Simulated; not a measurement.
## 1T-BiSBr monolayer in a perpendicular field

Wanted: the out-of-plane response of the 1T-BiSBr monolayer. A positive field points along +c.

Main program and level: unnamed code; plane-wave DFT, PBE-D3(BJ), built-in PAW (set soft_1); PAW set soft_1.

**1. Set-up**

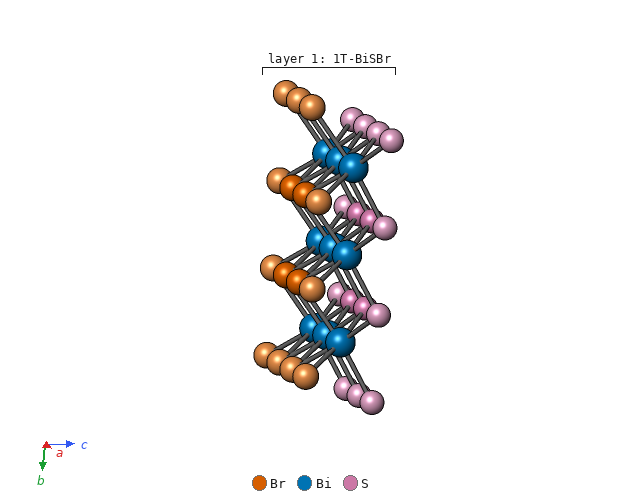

The cell as given, from the side, with the c axis across the page (bromine orange, bismuth blue, sulfur pink). 2×2×1 cells are drawn. Some periodic images of atoms are drawn too.

The cell holds 3 atoms: 1 Br, 1 Bi and 1 S. Its edges and angles: a = 4.156 Å, b = 4.156 Å, c = 36.800 Å, α = 90.0°, β = 90.0°, γ = 120.0°. Vacuum lies along c.

**2. Relaxation**

The starting cell is a guess, so the in-plane lattice and the atoms are relaxed first, with the slab cut off from its images along the normal.

File input.yaml:

```yaml
crystal:
  lattice:
    - [4.15625, 0.0, 0.0]
    - [-2.078125, 3.5994180845, 0.0]
    - [0.0, 0.0, 36.8000743248]
  atoms:
    - { symbol: Br, position: [0.6666666667, 0.3333333333, 0.4605968958] }
    - { symbol: Bi, position: [0.0, 0.0, 0.5052766157] }
    - { symbol: S, position: [0.3333333333, 0.6666666667, 0.5394031042] }
  periodic: [true, true, false]
kpoints:
  mp_grid: { grid: [12, 12, 1] }
hamiltonian:
  xc: pbe
  dispersion: d3bj
  pseudopotentials: { kind: paw, paw: { folder: soft_1 } }
scf:
  occupations: { method: fermi_dirac, width: 0.05 }
  convergence: { dr2_threshold: 1.0e-09 }
relax:
  f_tol: 0.004
  max_steps: 90
  cell: {}
output:
  write_potential: true
  write_density: true
  volumetric_format: npy
```

Started as:

```sh
> dft run input.yaml --threads 2 --pin off --max-ram 3072MiB --backend cpu --events-out ev --progress --plain --runs-dir out
```

Numbers of over 12 decimals in the logs are rounded to 6 here.

The log of the run:

```text
Warning: relax.cell: scf.convergence.dr2_threshold = 1e-9 eV is looser than the 1.8027555014e-10 eV advised for a relaxation that steers and ends on the stress (1e-10 eV for each atom of the cell: 3, times the square of relax.cell.stress_2d_tol = 0.05 N/m over 12.9 Å (the atoms' height at the walk's start and 5 Å past either face), 3.876e-2 GPa, over a crystal's default 0.05). What an SCF threshold leaves in a stress goes as its square root, and in the free energy as the threshold itself, and one threshold admits the most on a small cell: [figures from the program's tests cut] Set scf.convergence.dr2_threshold to 1.8027555014e-10 eV or tighter. [rest of the remark cut]
Engine: dft, aarch64-unknown-linux-gnu
Pseudopotentials: kind: paw
Pseudopotential: Br, paw, valence charge 7, recommended cutoff 420 eV (normal), soft_1/Br.paw
Pseudopotential: Bi, paw, valence charge 15, recommended cutoff 420 eV (normal), soft_1/Bi.paw
Pseudopotential: S, paw, valence charge 6, recommended cutoff 420 eV (normal), soft_1/S.paw
Functional definition: PBE
  parameter kappa = 0.804
  parameter beta = 0.066725
  exchange = pbe_x(kappa = kappa, mu = beta*pi^2/3)
  correlation = pbe_c(beta = beta)
Crystal: 3 atoms, lattice volume = 550.532 Å³
Basis set: ecut = 420 eV, 10629 PW (Γ), exchange–correlation on 60×60×500 points (8 copies of the dense FFT grid, shifted against one another)
Bands: 18, of which v1, the nominal top of the filled ones, is band 14 counted from 1 (13 counted from 0)
Symmetry: 6 space group operations
Space group: P3m1 (ITA 156), of the structure as read, at distance tolerance 8.2e-5 Å
k-points: 19 of 144 (time reversal used)
Non-local potential: Br, projectors of the file, l = 0: 2, l = 1: 2, l = 2: 2
Non-local potential: Bi, projectors of the file, l = 0: 2, l = 1: 2, l = 2: 2, l = 3: 1
Non-local potential: S, projectors of the file, l = 0: 2, l = 1: 2, l = 2: 1
PAW form: soft (Blöchl's): semilocal exchange-correlation on the pseudo side does not see the compensation charge
PAW one-centre angular grid: Br, 110 points (default); XC on 64 Gauss nodes
PAW one-centre angular grid: Bi, 590 points (default); XC on 64 Gauss nodes
PAW one-centre angular grid: S, 110 points (default); XC on 64 Gauss nodes
Initial density: superposition of atomic densities (neutral atoms: chi_scale 0, normalization atom)
Initial wavefunctions: pseudopotential atomic-orbital guess
Functional: x = pbe(κ = 0.804, μ = 0.219515), c = pbe(β = 0.066725)
SCF iter   1: F=—  HF=-16087.302650 eV  |F-HF|=—  |Δ(HF+E_count)|=         —  Δρ=1.47e-2  dr2=3.19e0  ethr=3.10e-3  ⟨swp⟩=16.9  Hψ=3500  notcnv=0
preconditioner: auto → Resta (q_TF=auto, 1.661 Å⁻¹)  ε∞=1.4  [insulator: Δε(μ)=2.122 eV  Ē_g=10.172 eV  σ=0.050 eV  W_gap=1.00  n_scr=18 (ndim 8)  ℏωp=6.7 eV  f_vac=0.811  D(μ)=0.00/eV (n_scr^D=0)  ε∞_Penn≈1.4  vacuum switching on, ρ_ref=7.5e-3 e/Å³]
SCF iter   2: F=—  HF=-16087.019926 eV  |F-HF|=—  |Δ(HF+E_count)|=   2.83e-1  Δρ=1.13e-2  dr2=4.29e0  ethr=3.10e-3  ⟨swp⟩=6.1  Hψ=1205  notcnv=0
SCF iter   3: F=—  HF=-16086.646229 eV  |F-HF|=—  |Δ(HF+E_count)|=   3.74e-1  Δρ=5.53e-3  dr2=9.74e-1  ethr=3.10e-3  ⟨swp⟩=5.4  Hψ=1052  notcnv=0
SCF iter   4: F=—  HF=-16086.542199 eV  |F-HF|=—  |Δ(HF+E_count)|=   1.04e-1  Δρ=2.77e-3  dr2=9.64e-2  ethr=3.10e-3  ⟨swp⟩=2.8  Hψ=581  notcnv=0
SCF iter   5: F=—  HF=-16086.532321 eV  |F-HF|=—  |Δ(HF+E_count)|=   9.88e-3  Δρ=5.35e-4  dr2=2.01e-3  ethr=3.44e-4  ⟨swp⟩=4.2  Hψ=705  notcnv=0
SCF iter   6: F=—  HF=-16086.533484 eV  |F-HF|=—  |Δ(HF+E_count)|=   1.16e-3  Δρ=2.76e-4  dr2=1.20e-3  ethr=7.17e-6  ⟨swp⟩=3.2  Hψ=766  notcnv=0
SCF iter   7: F=—  HF=-16086.533428 eV  |F-HF|=—  |Δ(HF+E_count)|=   5.63e-5  Δρ=1.59e-4  dr2=2.64e-4  ethr=4.27e-6  ⟨swp⟩=2.3  Hψ=627  notcnv=0
SCF iter   8: F=—  HF=-16086.533374 eV  |F-HF|=—  |Δ(HF+E_count)|=   5.41e-5  Δρ=7.84e-5  dr2=1.12e-4  ethr=9.44e-7  ⟨swp⟩=3.2  Hψ=724  notcnv=0
SCF iter   9: F=—  HF=-16086.533356 eV  |F-HF|=—  |Δ(HF+E_count)|=   1.78e-5  Δρ=3.47e-5  dr2=2.10e-5  ethr=3.99e-7  ⟨swp⟩=1.3  Hψ=400  notcnv=0
SCF iter  10: F=—  HF=-16086.533361 eV  |F-HF|=—  |Δ(HF+E_count)|=   5.41e-6  Δρ=3.98e-6  dr2=2.68e-7  ethr=7.50e-8  ⟨swp⟩=2.6  Hψ=665  notcnv=0
SCF iter  11: F=—  HF=-16086.533186 eV  |F-HF|=—  |Δ(HF+E_count)|=   1.75e-4  Δρ=8.75e-7  dr2=1.00e-8  ethr=9.56e-10  ⟨swp⟩=3.1  Hψ=745  notcnv=0
SCF iter  12: F=—  HF=-16086.533186 eV  |F-HF|=—  |Δ(HF+E_count)|=   4.57e-9  Δρ=4.39e-7  dr2=7.57e-9  ethr=3.57e-11  ⟨swp⟩=3.3  Hψ=750  notcnv=0
SCF iter  13: F=-16086.533186 eV  HF=-16086.533186 eV  |F-HF|=4.55e-11  |Δ(HF+E_count)|=  9.42e-10  Δρ=1.15e-7  dr2=8.68e-11  ethr=3.57e-12  ⟨swp⟩=10.9  Hψ=2983  notcnv=0
SCF 1 converged in 13 iterations: F = -16086.533186 eV  dr2 = 8.68e-11
  greatest PAW one-centre occupation: 0.990 electrons in one spin orbital (limit 2), on the Bi atom at site 1 (counted from 0), in its partial waves of l = 2
relax step   1: F+E_penalty+E_count = -16086.53318641 eV  Δ(F+E_penalty+E_count) = +0.000e0 eV  max|allowed force component| = 1.430e0 eV/Å  Δτ_max = 0.0000 Å  P = +1.809 N/m  Ω = 550.532 Å³  fix = [c, alpha, beta]  reactions: c +0.000 N/m  (13 SCF iters, accepted)
Crystal: 3 atoms, lattice volume = 552.183 Å³
Basis set: ecut = 420 eV, 10665 PW (Γ), exchange–correlation on 60×60×500 points (8 copies of the dense FFT grid, shifted against one another)
Initial density: handed on by an earlier stage of this run
Initial wavefunctions: those handed on with the density
iter 1 solved again at ethr=8.63e-4 eV; its pass at ethr=3.10e-3 eV (dr2=2.42e-1 eV) is discarded
SCF iter   1: F=—  HF=-16086.790707 eV  |F-HF|=—  |Δ(HF+E_count)|=         —  Δρ=2.49e-3  dr2=2.61e-1  ethr=8.63e-4  ⟨swp⟩=1.8  Hψ=2746  notcnv=0
eigensolver tolerance schedule calibrated: the retry pair's looser diagonalisation under-reported the residual by θ = 0.07 (0.13/decade); ethr = c·dr2/N_el runs at the constant in force after the calibration composes with the one it found (an armed cap, an earlier calibration), c = 5.6e-2
preconditioner: auto → Resta (q_TF=auto, 1.660 Å⁻¹)  ε∞=1.5  [insulator: Δε(μ)=1.564 eV  Ē_g=9.435 eV  σ=0.050 eV  W_gap=1.00  n_scr=18 (ndim 8)  ℏωp=6.7 eV  f_vac=0.805  D(μ)=0.00/eV (n_scr^D=0)  ε∞_Penn≈1.5  vacuum switching on, ρ_ref=6.5e-3 e/Å³]
SCF iter   2: F=—  HF=-16086.859255 eV  |F-HF|=—  |Δ(HF+E_count)|=   6.85e-2  Δρ=4.74e-3  dr2=1.02e0  ethr=5.22e-4  ⟨swp⟩=6.7  Hψ=1240  notcnv=0  recentre
SCF iter   3: F=—  HF=-16086.756665 eV  |F-HF|=—  |Δ(HF+E_count)|=   1.03e-1  Δρ=1.20e-3  dr2=3.31e-2  ethr=5.22e-4  ⟨swp⟩=6.9  Hψ=1202  notcnv=0
[...]
SCF iter   1: F=—  HF=-16086.775395 eV  |F-HF|=—  |Δ(HF+E_count)|=         —  Δρ=6.76e-4  dr2=4.93e-3  ethr=1.75e-5  ⟨swp⟩=3.3  Hψ=3177  notcnv=0
preconditioner: auto → Resta (q_TF=auto, 1.667 Å⁻¹)  ε∞=1.5  [insulator: Δε(μ)=1.779 eV  Ē_g=9.388 eV  σ=0.050 eV  W_gap=1.00  n_scr=18 (ndim 8)  ℏωp=6.8 eV  f_vac=0.803  D(μ)=0.00/eV (n_scr^D=0)  ε∞_Penn≈1.5  vacuum switching on, ρ_ref=6.4e-3 e/Å³]
SCF iter   2: F=—  HF=-16086.774352 eV  |F-HF|=—  |Δ(HF+E_count)|=   1.04e-3  Δρ=3.47e-4  dr2=1.80e-3  ethr=1.75e-5  ⟨swp⟩=2.0  Hψ=430  notcnv=0
SCF iter   3: F=—  HF=-16086.774612 eV  |F-HF|=—  |Δ(HF+E_count)|=   2.60e-4  Δρ=3.27e-4  dr2=4.65e-3  ethr=6.43e-6  ⟨swp⟩=3.1  Hψ=594  notcnv=0  recentre
SCF iter   4: F=—  HF=-16086.774164 eV  |F-HF|=—  |Δ(HF+E_count)|=   4.48e-4  Δρ=1.37e-4  dr2=3.39e-4  ethr=6.43e-6  ⟨swp⟩=2.4  Hψ=453  notcnv=0
SCF iter   5: F=—  HF=-16086.774134 eV  |F-HF|=—  |Δ(HF+E_count)|=   3.00e-5  Δρ=4.17e-5  dr2=6.52e-6  ethr=1.21e-6  ⟨swp⟩=2.3  Hψ=474  notcnv=0
SCF iter   6: F=—  HF=-16086.774158 eV  |F-HF|=—  |Δ(HF+E_count)|=   2.41e-5  Δρ=1.73e-5  dr2=1.25e-6  ethr=2.33e-8  ⟨swp⟩=3.1  Hψ=755  notcnv=0
SCF iter   7: F=—  HF=-16086.773991 eV  |F-HF|=—  |Δ(HF+E_count)|=   1.67e-4  Δρ=3.34e-6  dr2=1.74e-7  ethr=4.47e-9  ⟨swp⟩=3.2  Hψ=705  notcnv=0
SCF iter   8: F=—  HF=-16086.773991 eV  |F-HF|=—  |Δ(HF+E_count)|=   2.23e-8  Δρ=1.00e-6  dr2=1.11e-8  ethr=6.20e-10  ⟨swp⟩=2.5  Hψ=530  notcnv=0
SCF iter   9: F=-16086.773991 eV  HF=-16086.773991 eV  |F-HF|=8.37e-11  |Δ(HF+E_count)|=   1.11e-9  Δρ=2.56e-7  dr2=4.74e-10  ethr=3.57e-12  ⟨swp⟩=11.2  Hψ=3317  notcnv=0
SCF 3 converged in 9 iterations: F = -16086.773991 eV  dr2 = 4.74e-10
relax step   3: F+E_penalty+E_count = -16086.77399056 eV  Δ(F+E_penalty+E_count) = -2.228e-2 eV  max|allowed force component| = 6.118e-2 eV/Å  Δτ_max = 0.0512 Å  P = -0.751 N/m  Ω = 538.766 Å³  energy of the carried Pulay correction = +1.217e-4 eV  fix = [c, alpha, beta]  reactions: c -0.000 N/m  (9 SCF iters, accepted)
[...]
relax step   4: F+E_penalty+E_count = -16086.78366593 eV  Δ(F+E_penalty+E_count) = -9.675e-3 eV  max|allowed force component| = 4.296e-2 eV/Å  Δτ_max = 0.0349 Å  P = -0.122 N/m  Ω = 522.920 Å³  energy of the carried Pulay correction = +2.899e-4 eV  fix = [c, alpha, beta]  reactions: c -0.000 N/m  (10 SCF iters, accepted)
[...]
relax step   5: F+E_penalty+E_count = -16086.78395978 eV  Δ(F+E_penalty+E_count) = -2.939e-4 eV  max|allowed force component| = 7.891e-3 eV/Å  Δτ_max = 0.0050 Å  P = -0.013 N/m  Ω = 522.400 Å³  energy of the carried Pulay correction = +2.955e-4 eV  fix = [c, alpha, beta]  reactions: c -0.000 N/m  (8 SCF iters, accepted)
[...]
relax step   6: F+E_penalty+E_count = -16086.78396679 eV  Δ(F+E_penalty+E_count) = -7.013e-6 eV  max|allowed force component| = 5.559e-5 eV/Å  Δτ_max = 0.0011 Å  P = +0.000 N/m  Ω = 522.370 Å³  energy of the carried Pulay correction = +2.958e-4 eV  fix = [c, alpha, beta]  reactions: c +0.000 N/m  (6 SCF iters, accepted)
Initial wavefunctions: pseudopotential atomic-orbital guess (no wavefunctions were taken with the density)
iter 1 solved again at ethr=3.24e-6 eV; its pass at ethr=3.10e-3 eV (dr2=9.08e-4 eV) is discarded
SCF iter   1: F=—  HF=-16086.783727 eV  |F-HF|=—  |Δ(HF+E_count)|=         —  Δρ=1.37e-5  dr2=2.10e-7  ethr=3.24e-6  ⟨swp⟩=4.3  Hψ=4875  notcnv=0
eigensolver tolerance schedule: the retry pair's looser diagonalisation over-reported the residual by 4324.14 of it (diagonalisation noise at an unbounded share of the residual, at the tolerance the schedule requests for it); recorded, not acted on — ethr = c·dr2/N_el stays at c = 1.0e-1
preconditioner: auto → Resta (q_TF=auto, 1.675 Å⁻¹)  ε∞=1.5  [insulator: Δε(μ)=1.869 eV  Ē_g=9.443 eV  σ=0.050 eV  W_gap=1.00  n_scr=18 (ndim 8)  ℏωp=6.9 eV  f_vac=0.801  D(μ)=0.00/eV (n_scr^D=0)  ε∞_Penn≈1.5  vacuum switching on, ρ_ref=6.5e-3 e/Å³]
SCF iter   2: F=—  HF=-16086.783702 eV  |F-HF|=—  |Δ(HF+E_count)|=   2.47e-5  Δρ=7.54e-6  dr2=1.15e-7  ethr=7.50e-10  ⟨swp⟩=5.4  Hψ=1244  notcnv=0
SCF iter   3: F=—  HF=-16086.783702 eV  |F-HF|=—  |Δ(HF+E_count)|=   7.50e-8  Δρ=3.49e-6  dr2=2.60e-8  ethr=4.09e-10  ⟨swp⟩=3.3  Hψ=722  notcnv=0
SCF iter   4: F=—  HF=-16086.783702 eV  |F-HF|=—  |Δ(HF+E_count)|=   4.17e-8  Δρ=1.89e-6  dr2=1.05e-7  ethr=9.30e-11  ⟨swp⟩=3.5  Hψ=732  notcnv=0  recentre
SCF iter   5: F=—  HF=-16086.783702 eV  |F-HF|=—  |Δ(HF+E_count)|=   9.47e-9  Δρ=6.28e-7  dr2=5.96e-9  ethr=9.30e-11  ⟨swp⟩=2.7  Hψ=569  notcnv=0
SCF iter   6: F=-16086.783702 eV  HF=-16086.783702 eV  |F-HF|=4.73e-11  |Δ(HF+E_count)|=  2.33e-10  Δρ=3.37e-7  dr2=4.98e-10  ethr=3.57e-12  ⟨swp⟩=15.8  Hψ=3513  notcnv=0
SCF 7 converged in 6 iterations: F = -16086.783702 eV  dr2 = 4.98e-10
relax step   7: F+E_penalty+E_count = -16086.78370191 eV  Δ(F+E_penalty+E_count) = +2.649e-4 eV  max|allowed force component| = 6.325e-5 eV/Å  Δτ_max = 0.0000 Å  P = -0.001 N/m  Ω = 522.370 Å³  fix = [c, alpha, beta]  reactions: c -0.000 N/m  stress off target by 9.26e-4 N/m on what of the cell is left free  SCF on the basis re-selected at this cell (its energy is not comparable with the rows above)  (6 SCF iters)
basis re-selected at this cell: Δ(F+E_penalty+E_count) = +2.649e-4 eV, ΔP = -0.001 N/m vs the last step (what re-selecting the basis moved, of the pressure what is left beyond the Pulay correction that the steps carried, after the strain that the cell walked since its last selection, with what the two solves' SCF thresholds leave and, on support functions, any second-order correction that the steps lacked; it is no m [...]
SCF converged after 6 iterations
Free energy (F): -16086.783702 eV
Harris-Foulkes:  -16086.783702 eV  (|F-HF|=4.73e-11)
Internal energy: -16086.783702 eV  (E = F + TS)
E sigma→0 (E₀):  -16086.783702 eV
Fermi energy:    -5.595658 eV
--- Per-component energies (eV) ---
  E_band       = -499.649301
  E_kinetic    = 486.730254
  E_local      = -40298.762065  (includes V_loc(G=0)·N_el)
  E_nonlocal   = 494.964137
  E_hartree    = 19722.285188
  E_xc         = -437.590360
  E_vxc        = -322.415867  (∫ρ·V_xc dr)
  E_paw        = -13582.454551  (= ΣΔE_a)
  E_vpaw       = -304.738058  (= ΣTr[D̂ρ^β])
  E_aug_tail   = 0.000197  (compensation charges beyond the density's cutoff)
  E_ewald      = 17528.710179
  E_disp       = -0.666682  (pairwise vdW)
  E_smearing   = -0.000000  (= −TS)
  E_closure    = 0.000000  (closes the sum)
  Σ components = -16086.783702   (vs F -16086.783702, Δ=0.00e0)
--- Forces (eV/Å), atoms counted from 1 ---
  atom   1  Br    -0.00000000    -0.00000000    -0.00006211
  atom   2  Bi     0.00000000    -0.00000000     0.00000630
  atom   3  S      0.00000000     0.00000000     0.00005924
  max |Σ_I F_I| component: 3.42e-6 eV/Å
--- 2D stress c σ (N/m, compression-positive) ---
       -0.000926       0.000000      -0.000000
        0.000000      -0.000926      -0.000000
       -0.000000      -0.000000      -0.000000
  P = ½ c Tr σ = -0.0009 N/m
--- Band table (eV; the first three rows and the last of 19) ---
  k-point 0: bands = [... 10 lower, -7.8998, -7.4891, -7.4891, -6.9806, -4.7398, -3.4224, -3.4224, -0.5420]
  k-point 1: bands = [... 10 lower, -8.0316, -7.7025, -7.4723, -6.7625, -4.4775, -3.4863, -3.3160, -0.3995]
  k-point 2: bands = [... 10 lower, -8.3152, -7.8732, -7.4818, -6.6141, -4.1436, -3.2896, -3.0600, -0.2106]
  k-point 18: bands = [... 10 lower, -9.6972, -8.0267, -7.8201, -6.9228, -2.9461, -2.6238, -2.1065, 1.3477]
--- Relaxed structure (6 steps of the walk, 6 accepted, 1 SCFs on fresh bases) ---
  F+E_penalty+E_count = -16086.78370191 eV   max|allowed force component| = 6.325e-5 eV/Å   (the final SCF, on the basis selected at the relaxed cell)
  cell:  # Å, volume = 522.3705 Å³
    - [4.048551, -7.971307463500782e-18, 0]
    - [-2.024276, 3.506148, 0]
    - [0, 0, 36.8000743248]
  atoms:
    - { symbol: Br, position: [0.666667, 0.333333, 0.453247] }
    - { symbol: Bi, position: [0, 0, 0.506739] }
    - { symbol: S, position: [0.333333, 0.666667, 0.545291] }
```

Wall time 78 s (2 threads of Arm Neoverse V1, shared host); peak memory 0.7 GiB.

The steps of the relaxation:

```
step  energy less that of the first step (eV)  largest force component (eV/Å)  volume (Å³)
   1                                   0.0000                          1.4305       550.53
   2                                  -0.2185                          0.0957       552.18
   3                                  -0.2408                          0.0612       538.77
   4                                  -0.2505                          0.0430       522.92
   5                                  -0.2508                          0.0079       522.40
   6                                  -0.2508                          0.0001       522.37
  7*                                  -0.2505                          0.0001       522.37
```

Relaxation steps marked * repeat the geometry before them on a plane-wave basis chosen anew for their cell, so energy and pressure can jump there.

The run keeps the 6 symmetry operations that it works with, so distortions that break them were not tested.

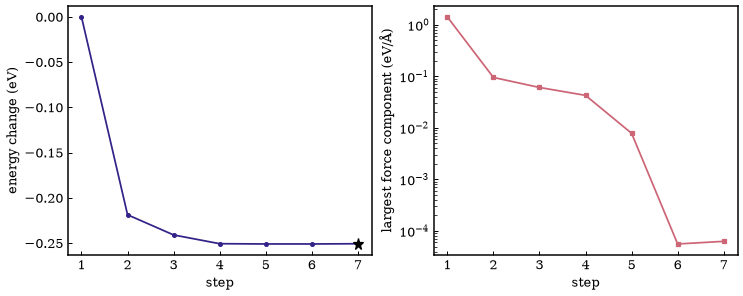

Energy and largest force along the relaxation. Stars mark steps on a basis chosen anew.

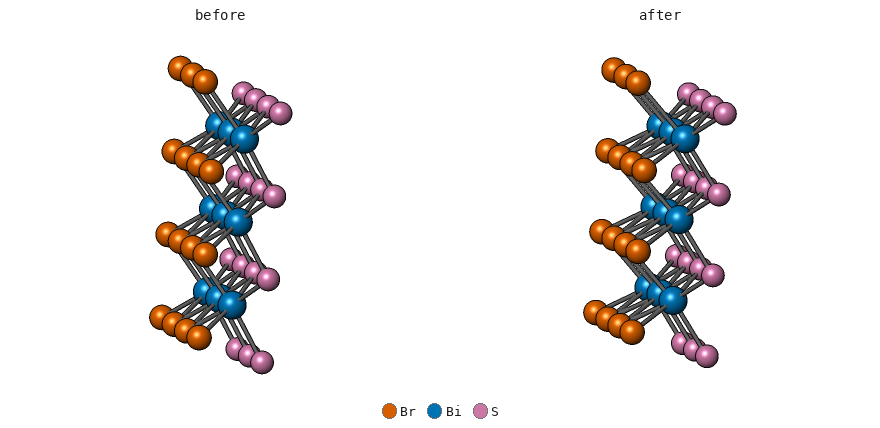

The structure before and after the relaxation, drawn at the same scale.

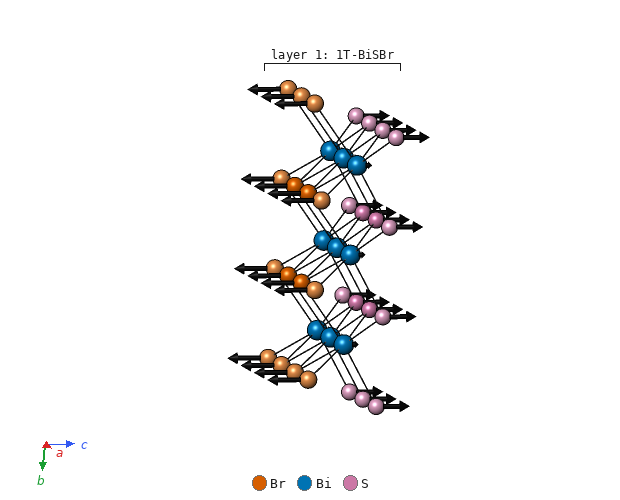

Displacements in the relaxation, exaggerated, measured against the changing cell; the longest in the cell stands for 0.27 Å. 2×2×1 cells are drawn. Some periodic images of atoms are drawn too.

```csv
cell as run,before,after,change
a (Å),4.156,4.049,-2.6 %
b (Å),4.156,4.049,-2.6 %
```

The atoms that moved most (Å, along periodic axes as changes of fractional coordinates times the final cell, across vacuum about the mean position):

```csv
atom,dx,dy,dz,length
Br1,0.000,0.000,-0.270,0.270
S3,0.000,0.000,0.217,0.217
Bi2,0.000,0.000,0.054,0.054
```

The relaxed structure:

```cif
data_structure
_symmetry_space_group_name_H-M 'P 1'
_symmetry_Int_Tables_number 1
_cell_length_a 4.0486
_cell_length_b 4.0486
_cell_length_c 36.8001
_cell_angle_alpha 90.000
_cell_angle_beta 90.000
_cell_angle_gamma 120.000
_cell_volume 522.37
loop_
_atom_site_label
_atom_site_type_symbol
_atom_site_fract_x
_atom_site_fract_y
_atom_site_fract_z
_atom_site_occupancy
Br1 Br 0.66667 0.33333 0.45325 1
Bi2 Bi 0.00000 0.00000 0.50674 1
S3 S 0.33333 0.66667 0.54529 1
```

Numbers from this step:

* gap on the k-mesh: 1.869 eV

The lattice constant a goes from 4.156 to 4.049 Å.

(Continued in part 2 of 2.)

[Logs are printed without paths, hosts, clocks, repeated set-up lines and the standing remarks that a program may print on its own settings, such as how far it seeks lower states.]

[Hosts, paths, dates, database ids (printed as entryN), source tags and the programs' standing remarks are cut or masked in the printed files.]

[Maps of the electrostatic potential energy from the program leave out the sawtooth potential of an applied field or a dipole correction, so their vacuum need not be flat; planar profiles and work functions include it.]
